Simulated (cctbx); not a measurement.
# Bonding in the diffraction of TlSe

TlSe (space group Pm3̄m, No. 221), with a = 3.769 Å. Static structure factors of the conventional cell, from a density by PBE in GPAW (a 450 eV cutoff and 5 × 5 × 5 k-points), are set against those of free spherical atoms at the same places. The cell and the atoms were relaxed with PBE first. The right panel gives the relative changes of the structure factors for X-rays and for electrons, without the weakest reflections.

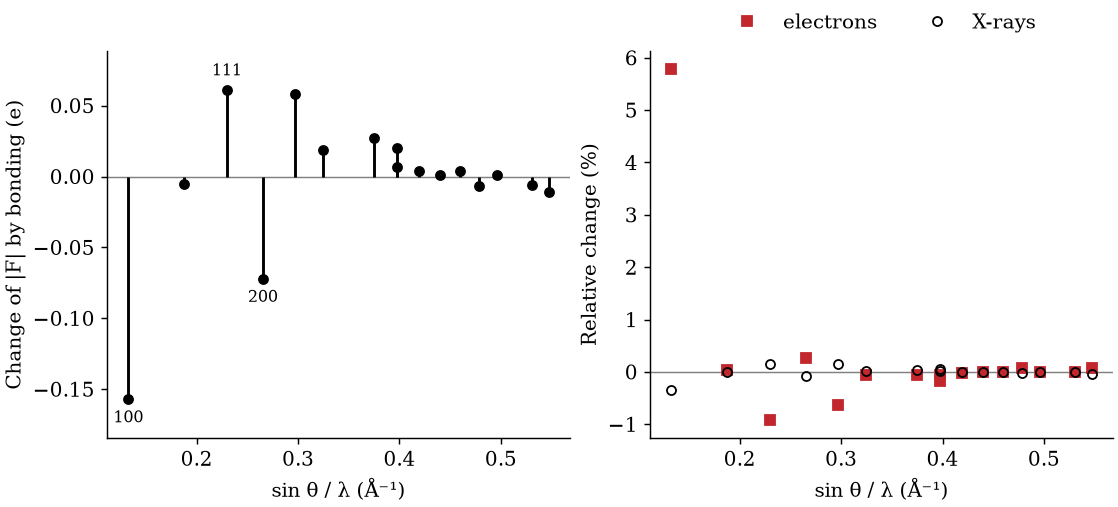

Among the reflections shown the largest change is on 100: |F| goes from 44.29 to 44.13 e, a change of −0.4 %. Past 0.38 Å⁻¹ no reflection shown changes by more than 0.03 e. Bonding rearranges the outer electrons, which are spread out and therefore scatter to small angles alone. Electrons feel the nuclei and the electrons together, and at low angles the two nearly cancel, so the same change of density weighs more: for electrons the structure factor of 100 changes by 5.8 %, for X-rays by −0.4 %.

| reflection | d (Å) | free atoms (e) | crystal (e) | change (e) |
| --- | --- | --- | --- | --- |
| 100 | 3.769 | 44.29 | 44.13 | −0.157 |
| 110 | 2.665 | 97.32 | 97.32 | −0.005 |
| 111 | 2.176 | 40.62 | 40.68 | 0.061 |
| 200 | 1.884 | 88.01 | 87.94 | −0.072 |
| 210 | 1.685 | 37.80 | 37.86 | 0.058 |
| 211 | 1.539 | 81.58 | 81.60 | 0.019 |
| 220 | 1.333 | 76.62 | 76.65 | 0.027 |
| 221 | 1.256 | 33.84 | 33.84 | 0.007 |

The structure is taken as given: this run doesn't tell whether it is the form that the compound takes at room conditions.

Values given without a source come from calculations.

Measured cost of this study's runs, whether or not they are used above (TlSe), on shared hosts:

| program | run | level | atoms | k-mesh | cutoff | hardware | wall time |
| --- | --- | --- | --- | --- | --- | --- | --- |
| GPAW | SCF and density | PBE | 2 | 5×5×5 | 450 eV | 4 MPI ranks of Arm Neoverse V1 | 4.7 s |
| cctbx | structure factors | – | – | – | – | 1 thread of Arm Neoverse V1 | 0.3 s |

Each time is that of one step. Some steps read the files of earlier runs, which need not all be listed here.
